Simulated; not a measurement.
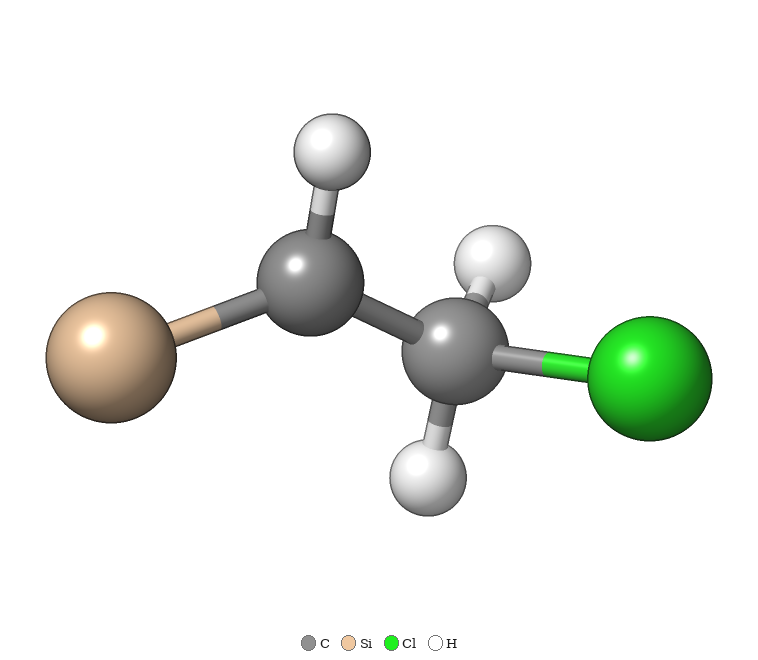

Computed geometry: PBE0-D4/def2-TZVP optimisation. No frequency run is at hand to confirm it as a minimum. Method: RKS PBE0-D4/def2-TZVPP.

Computed properties:

The species is C₂H₃ClSi.
- HOMO energy (Kohn–Sham orbital): −6.70 eV
- LUMO energy (Kohn–Sham orbital): −2.91 eV
- HOMO–LUMO gap: 3.79 eV
- dispersion correction: −14.2 kJ/mol

The PBE0-D4/def2-TZVPP run behind this (7 atoms in its input) took 1.1 s on 2 threads of AMD EPYC 9R45. The host was shared, and the program was a development build.
